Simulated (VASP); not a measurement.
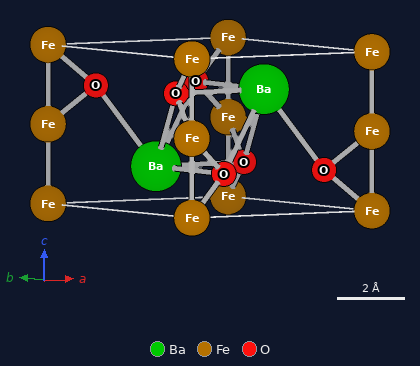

The structure as given in the input (ball-and-stick view of the cell of the calculation, seen at an oblique angle). An atom can appear more than once, as a periodic image.

Density-of-states run, with input and output: BaFeO3 (part 1 of 2)

- system: BaFeO3 (P6₃/mmc, 10 atoms in the cell)
- method: Kohn-Sham DFT of a periodic cell, PBE, VASP PAW PBE potentials, recommended, spin-polarised (VASP 6.6.1)

The structure was built on a prototype by a generator; it need not be a known phase. The run did not end well.

OSZICAR:
```
N       E                     dE             d eps       ncg     rms          rms(c)
DAV:   1     0.846876407095E+03    0.84688E+03   -0.33576E+04  5040   0.163E+03
DAV:   2     0.489336208791E+02   -0.79794E+03   -0.74493E+03  5366   0.432E+02
DAV:   3    -0.828020522533E+02   -0.13174E+03   -0.12806E+03  6572   0.193E+02
DAV:   4    -0.904066285705E+02   -0.76046E+01   -0.74934E+01  7696   0.449E+01
DAV:   5    -0.906572142287E+02   -0.25059E+00   -0.24939E+00  7641   0.706E+00    0.430E+01
RMM:   6    -0.104480411961E+03   -0.13823E+02   -0.25519E+02  6787   0.108E+02    0.101E+02
RMM:   7    -0.683954061273E+02    0.36085E+02   -0.52155E+01  5319   0.495E+01    0.131E+01
RMM:   8    -0.695251815223E+02   -0.11298E+01   -0.78515E+00  6154   0.120E+01    0.620E+00
RMM:   9    -0.696880064306E+02   -0.16282E+00   -0.25619E+00  6951   0.738E+00    0.271E+00
RMM:  10    -0.697685118901E+02   -0.80505E-01   -0.85587E-01  7652   0.294E+00    0.209E+00
[... 80 further cycles ...]
RMM:  91    -0.699302639512E+02   -0.18595E-04   -0.29286E-04  2748   0.519E-03    0.189E-02
RMM:  92    -0.699302916994E+02   -0.27748E-04   -0.38298E-04  1744   0.453E-03    0.189E-02
RMM:  93    -0.699303068031E+02   -0.15104E-04   -0.25599E-04   991   0.428E-03    0.189E-02
RMM:  94    -0.699303224184E+02   -0.15615E-04   -0.26314E-04  1012   0.425E-03    0.190E-02
RMM:  95    -0.699303434806E+02   -0.21062E-04   -0.31940E-04   920   0.427E-03    0.191E-02
RMM:  96    -0.699303648630E+02   -0.21382E-04   -0.32419E-04  2039   0.471E-03    0.187E-02
RMM:  97    -0.699303581115E+02    0.67515E-05   -0.42446E-05  1103   0.443E-03    0.187E-02
RMM:  98    -0.699303767438E+02   -0.18632E-04   -0.29892E-04  1209   0.445E-03    0.187E-02
RMM:  99    -0.699304108707E+02   -0.34127E-04   -0.45459E-04  1125   0.446E-03    0.186E-02
RMM: 100    -0.699304306257E+02   -0.19755E-04   -0.30894E-04   955   0.442E-03
   1 F= -.69930431E+02 E0= -.69919313E+02  d E =-.222358E-01  mag=     4.0000
```

Parts of OUTCAR:
```
PREC = Accurate
   ENCUT = 520
   EDIFF = 1E-6
   ISMEAR = 0
   LREAL = False
   LASPH = True
   NELM = 100
   ISIF = 2
   ISPIN = 2
   GGA = PE

 ion  position               nearest neighbor table
   1  0.667  0.333  0.750-  10 2.88  10 2.88   8 2.88   8 2.88   6 2.88   6 2.88   5 3.04   5 3.04
                             7 3.04   7 3.04   9 3.04   9 3.04   3 3.53   4 3.53   3 3.53   4 3.53
   2  0.333  0.667  0.250-   9 2.88   9 2.88   7 2.88   7 2.88   5 2.88   5 2.88   6 3.04   6 3.04
                             8 3.04   8 3.04  10 3.04  10 3.04   3 3.53   4 3.53   3 3.53   4 3.53
   3  0.000  0.000  0.000-   7 1.90   8 1.90   9 1.90  10 1.90   5 1.90   6 1.90   4 2.41   4 2.41
                             1 3.53   2 3.53   2 3.53   1 3.53   1 3.53   2 3.53
   4  0.000  0.000  0.500-   7 1.90   8 1.90   9 1.90  10 1.90   5 1.90   6 1.90   3 2.41   3 2.41
                             1 3.53   2 3.53   2 3.53   1 3.53   1 3.53   2 3.53
   5  0.852  0.148  0.250-   3 1.90   4 1.90   2 2.88   2 2.88   1 3.04   1 3.04
   6  0.148  0.852  0.750-   3 1.90   4 1.90   1 2.88   1 2.88   2 3.04   2 3.04
   7  0.852  0.705  0.250-   3 1.90   4 1.90   2 2.88   2 2.88   1 3.04   1 3.04
   8  0.148  0.295  0.750-   3 1.90   4 1.90   1 2.88   1 2.88   2 3.04   2 3.04
   9  0.295  0.148  0.250-   3 1.90   4 1.90   2 2.88   2 2.88   1 3.04   1 3.04
  10  0.705  0.852  0.750-   3 1.90   4 1.90   1 2.88   1 2.88   2 3.04   2 3.04

  LATTYP: Found a hexagonal cell.
 ALAT       =     5.7394610000
 C/A-ratio  =     0.8401607747

  Lattice vectors:

 A1 = (   5.7394610000,   0.0000000000,   0.0000000000)
 A2 = (  -2.8697300000,   4.9705190000,   0.0000000000)
 A3 = (   0.0000000000,   0.0000000000,   4.8220700000)

Analysis of symmetry for initial positions (statically):
=====================================================================
 Subroutine PRICEL returns:
 Original cell was already a primitive cell.

 Routine SETGRP: Setting up the symmetry group for a
 hexagonal supercell.

 Subroutine GETGRP returns: Found 24 space group operations
 (whereof 12 operations were pure point group operations)
 out of a pool of 24 trial point group operations.

The static configuration has the point symmetry D_3d.
 The point group associated with its full space group is D_6h.

Analysis of symmetry for dynamics (positions and initial velocities):
=====================================================================
 Subroutine PRICEL returns:
 Original cell was already a primitive cell.

 Routine SETGRP: Setting up the symmetry group for a
 hexagonal supercell.

 Subroutine GETGRP returns: Found 24 space group operations
 (whereof 12 operations were pure point group operations)
 out of a pool of 24 trial point group operations.

The dynamic configuration has the point symmetry D_3d.
 The point group associated with its full space group is D_6h.

Analysis of structural, dynamic, and magnetic symmetry:
=====================================================================
 Subroutine PRICEL returns:
 Original cell was already a primitive cell.

 Routine SETGRP: Setting up the symmetry group for a
 hexagonal supercell.

 Subroutine GETGRP returns: Found 24 space group operations
 (whereof 12 operations were pure point group operations)
 out of a pool of 24 trial point group operations.

The overall configuration has the point symmetry D_3d.
 The point group associated with its full space group is D_6h.

 Subroutine INISYM returns: Found 24 space group operations
 (whereof 12 operations are pure point group operations),
 and found     1 'primitive' translations

----------------------------------------------------------------------------------------

                                     Primitive cell

  volume of cell :     137.5645

  direct lattice vectors                    reciprocal lattice vectors
     5.739461000  0.000000000  0.000000000     0.174232389  0.100593100  0.000000000
    -2.869730000  4.970519000  0.000000000     0.000000000  0.201186234  0.000000000
     0.000000000  0.000000000  4.822070000     0.000000000  0.000000000  0.207379818

  length of vectors
     5.739461000  5.739460724  4.822070000     0.201186225  0.201186234  0.207379818

  position of ions in fractional coordinates (direct lattice)
     0.666667000  0.333333000  0.750000000
     0.333333000  0.666667000  0.250000000
     0.000000000  0.000000000  0.000000000
     0.000000000  0.000000000  0.500000000
     0.852305000  0.147695000  0.250000000
     0.147695000  0.852305000  0.750000000
     0.852305000  0.704611000  0.250000000
     0.147695000  0.295389000  0.750000000
     0.295389000  0.147695000  0.250000000
     0.704611000  0.852305000  0.750000000

  ion indices of the primitive-cell ions
   primitive index   ion index
                 1           1
                 2           2
                 3           3
                 4           4
                 5           5
                 6           6
                 7           7
                 8           8
                 9           9
                10          10

----------------------------------------------------------------------------------------

 KPOINTS: regular mesh

Automatic generation of k-mesh.
 Grid dimensions read from file:
 generate k-points for:    6    6    6

 Generating k-lattice:

  Cartesian coordinates                     Fractional coordinates (reciprocal lattice)
     0.029038731  0.016765517  0.000000000     0.166666667  0.000000000  0.000000000
     0.000000000  0.033531039  0.000000000     0.000000000  0.166666667  0.000000000
     0.000000000  0.000000000  0.034563303     0.000000000  0.000000000  0.166666667

  Length of vectors
     0.033531037  0.033531039  0.034563303

  Shift w.r.t. Gamma in fractional coordinates (k-lattice)
     0.000000000  0.000000000  0.000000000

 Subroutine IBZKPT returns following result:
 ===========================================

 Found     28 irreducible k-points:

 Following reciprocal coordinates:
            Coordinates               Weight
  0.000000  0.000000  0.000000      1.000000
  0.166667  0.000000  0.000000      6.000000
  0.333333  0.000000  0.000000      6.000000
  0.500000  0.000000  0.000000      3.000000
  0.166667  0.166667  0.000000      6.000000
  0.333333  0.166667  0.000000     12.000000
  0.333333  0.333333  0.000000      2.000000
  0.000000  0.000000  0.166667      2.000000
  0.166667  0.000000  0.166667     12.000000
  0.333333  0.000000  0.166667     12.000000
  0.500000  0.000000  0.166667      6.000000
  0.166667  0.166667  0.166667     12.000000
  0.333333  0.166667  0.166667     24.000000
  0.333333  0.333333  0.166667      4.000000
  0.000000  0.000000  0.333333      2.000000
  0.166667  0.000000  0.333333     12.000000
  0.333333  0.000000  0.333333     12.000000
  0.500000  0.000000  0.333333      6.000000
  0.166667  0.166667  0.333333     12.000000
  0.333333  0.166667  0.333333     24.000000
  0.333333  0.333333  0.333333      4.000000
  0.000000  0.000000  0.500000      1.000000
  0.166667  0.000000  0.500000      6.000000
  0.333333  0.000000  0.500000      6.000000
 [... further k-points ...]
   k-points           NKPTS =     28   k-points in BZ     NKDIM =     28   number of bands    NBANDS=     45
   number of dos      NEDOS =    301   number of ions     NIONS =     10
   total plane-waves  NPLWV =  82944
   dimension x,y,z NGX =    48 NGY =   48 NGZ =   36
   dimension x,y,z NGXF=    96 NGYF=   96 NGZF=   72
   ions per type =               2   2   6
   NGX,Y,Z   is equivalent  to a cutoff of  13.90, 13.90, 12.41 a.u.
   NGXF,Y,Z  is equivalent  to a cutoff of  27.81, 27.81, 24.82 a.u.
 SYSTEM =  unknown system
   PREC   = accura    normal or accurate (medium, high low for compatibility)
   ISTART =      0    job   : 0-new  1-cont  2-samecut
   ICHARG =      2    charge: 1-file 2-atom 10-const
   ISPIN  =      2    spin polarized calculation?
   LNONCOLLINEAR =      F non collinear calculations
   LSORBIT =      F    spin-orbit coupling
   LASPH  =      T    aspherical Exc in radial PAW
   ENCUT  =  520.0 eV  38.22 Ry    6.18 a.u.  10.67 10.67  8.97*2*pi/ulx,y,z
   NELM   =    100;   NELMIN=  2; NELMDL= -5     # of ELM steps
   EDIFF  = 0.1E-05   stopping-criterion for ELM
   LREAL  =      F    real-space projection
   EDIFFG = 0.1E-04   stopping-criterion for IOM
   NSW    =      0    number of steps for IOM
   IBRION =     -1    ionic relax: 0-MD 1-quasi-New 2-CG
   NFREE  =      0    steps in history (QN), initial steepest desc. (CG)
   ISIF   =      2    stress and relaxation
   ISYM   =      2    0-nonsym 1-usesym 2-fastsym
   POTIM  = 0.5000    time-step for ionic-motion
   TEBEG  =    0.0;   TEEND  =   0.0 temperature during run
   PSTRESS=    0.0 pullay stress
   NELECT =      72.0000    total number of electrons
   NUPDOWN=      -1.0000    fix difference up-down
   EMIN   =  10.00;   EMAX   =-10.00  energy-range for DOS
   EFERMI =   0.00;   METHOD = LEGACY
   ISMEAR =     0;   SIGMA  =   0.10  broadening in eV -4-tet -1-fermi 0-gaus
   EFERMI_NEDOS =   21; number of points for ismear=-14 and -15
   IALGO  =     68    algorithm
   IMIX   =      4    mixing-type and parameters
     AMIX     =   0.40;   BMIX     =  1.00
     AMIX_MAG =   1.60;   BMIX_MAG =  1.00
  volume/ion in A,a.u.               =      13.76        92.83
  Fermi-wavevector in a.u.,A,eV,Ry     =   1.319320  2.493154 23.682379  1.740606
  Thomas-Fermi vector in A             =   2.449227
   LORBIT       =      0    0 simple, 1 ext, 2 COOP (PROOUT), +10 PAW based schemes
   GGA     = PE    functional components
   LHFCALC =     F    Hartree Fock is set to
   AEXX    =    0.0000 exact exchange contribution
   IVDW    =     0    specifies the selected vdW correction
   LEPSILON=     F    determine dielectric tensor
   LRPA    =     F    only Hartree local field effects (RPA)
 spin polarized calculation
 RMM-DIIS sequential band-by-band and
 Gauss-broadening in eV      SIGMA  =   0.10
  energy-cutoff  :      520.00
  volume of cell :      137.56
 maximum number of plane-waves:      3724
 NGX is ok and might be reduce to    48
   NGX = 21   NGY = 21   NGZ = 17

 number of electron      71.9999982 magnetization       4.0000002

 Free energy of the ion-electron system (eV)
  ---------------------------------------------------
  ext. energy  EPLUGINS =         0.00000000
  ---------------------------------------------------
  free energy    TOTEN  =       -69.93043063 eV

  energy without entropy =      -69.90819487  energy(sigma->0) =      -69.91931275

 E-fermi :   3.3331     XC(G=0): -10.5951     alpha+bet :-11.7250

 val. band max:        3.3311934439   @ k =   0.3333   0.3333   0.3333
 cond. band min:       3.3461088550   @ k =   0.1667   0.0000   0.3333
 fundamental gap:      0.0149154111
 Fermi energy:         3.3331036288

 spin component 1

 k-point     1 :       0.0000    0.0000    0.0000
  band No.  band energies     occupation
      1     -23.3316      1.00000
      2     -23.1742      1.00000
      3     -15.6906      1.00000
      4     -14.5304      1.00000
      5     -14.3647      1.00000
      6     -14.3647      1.00000
      7     -14.3613      1.00000
      8     -14.3613      1.00000
      9      -8.8707      1.00000
     10      -8.8707      1.00000
     11      -8.7865      1.00000
     12      -8.3107      1.00000
     13      -8.3107      1.00000
     14      -8.2456      1.00000
     15      -3.5576      1.00000
     16      -2.3239      1.00000
     17      -2.1326      1.00000
     18      -2.1326      1.00000
     19      -1.7671      1.00000
     20      -1.7671      1.00000
     21      -1.5019      1.00000
     22      -0.6502      1.00000
     23      -0.6501      1.00000
     24      -0.6320      1.00000
     25      -0.6319      1.00000
     26       0.0291      1.00000
     27       0.0291      1.00000
     28       0.6578      1.00000
     29       1.0054      1.00000
     30       1.0054      1.00000
     31       1.0970      1.00000
     32       1.6084      1.00000
     33       1.6632      1.00000
     34       1.6632      1.00000
     35       1.9526      1.00000
     36       2.4997      1.00000
     37       2.6785      1.00000
     38       2.6785      1.00000
     39       4.4453      0.00000
     40       4.4454      0.00000
     41       5.4053      0.00000
     42       5.4053      0.00000
     43       8.3379      0.00000
     44       8.3512      0.00000
     45       8.4482      0.00000

 k-point     2 :       0.1667    0.0000    0.0000
  band No.  band energies     occupation
      1     -23.3201      1.00000
      2     -23.1816      1.00000
      3     -15.7231      1.00000
      4     -14.5338      1.00000
      5     -14.3956      1.00000
      6     -14.3877      1.00000
      7     -14.3582      1.00000
      8     -14.3453      1.00000
      9      -8.7997      1.00000
     10      -8.7508      1.00000
     11      -8.7259      1.00000
     12      -8.3013      1.00000
     13      -8.2771      1.00000
     14      -8.2765      1.00000
     15      -3.4601      1.00000
     16      -2.4365      1.00000
     17      -2.3094      1.00000
     18      -2.1889      1.00000
     19      -1.7537      1.00000
     20      -1.7343      1.00000
     21      -1.4030      1.00000
     22      -0.7051      1.00000
     23      -0.6801      1.00000
     24      -0.6657      1.00000
     25      -0.5658      1.00000
     26      -0.1311      1.00000
     27       0.0248      1.00000
     28       0.6690      1.00000
     29       0.9838      1.00000
     30       1.0068      1.00000
     31       1.0076      1.00000
     32       1.4909      1.00000
     33       1.5977      1.00000
     34       1.6037      1.00000
     35       1.9044      1.00000
     36       2.4900      1.00000
     37       2.5649      1.00000
     38       2.6795      1.00000
     39       4.5074      0.00000
     40       4.5401      0.00000
     41       5.2008      0.00000
     42       5.3969      0.00000
     43       8.3647      0.00000
     44       8.5339      0.00000
     45       8.8178      0.00000

 k-point     3 :       0.3333    0.0000    0.0000
  band No.  band energies     occupation
      1     -23.2917      1.00000
      2     -23.2020      1.00000
      3     -15.7886      1.00000
      4     -14.5337      1.00000
      5     -14.4287      1.00000
      6     -14.4041      1.00000
      7     -14.3854      1.00000
      8     -14.3417      1.00000
      9      -8.6604      1.00000
     10      -8.6360      1.00000
     11      -8.4184      1.00000
     12      -8.3582      1.00000
     13      -8.3014      1.00000
     14      -8.2076      1.00000
     15      -3.2564      1.00000
     16      -2.6412      1.00000
     17      -2.6169      1.00000
     18      -2.3095      1.00000
     19      -1.7247      1.00000
     20      -1.6697      1.00000
     21      -1.3002      1.00000
     22      -0.8855      1.00000
     23      -0.7344      1.00000
     24      -0.7302      1.00000
     25      -0.4479      1.00000
     26      -0.2979      1.00000
     27      -0.0451      1.00000
     28       0.6272      1.00000
     29       0.8468      1.00000
     30       1.0092      1.00000
     31       1.0124      1.00000
     32       1.1822      1.00000
     33       1.5379      1.00000
     34       1.5797      1.00000
     35       1.7600      1.00000
     36       2.3750      1.00000
     37       2.4687      1.00000
     38       2.6719      1.00000
     39       4.6339      0.00000
     40       4.7072      0.00000
     41       4.8389      0.00000
     42       5.3878      0.00000
     43       8.2979      0.00000
     44       8.7905      0.00000
     45       8.9512      0.00000
```

Cost: the VASP run behind this (10 atoms in its input) lasted 6.6 min of wall time on 4 MPI ranks of Intel Xeon Platinum 8488C (Sapphire Rapids). Launch command: `mpirun -np 4 vasp_std > vasp.out`. The host was shared with other jobs, which can slow a run.
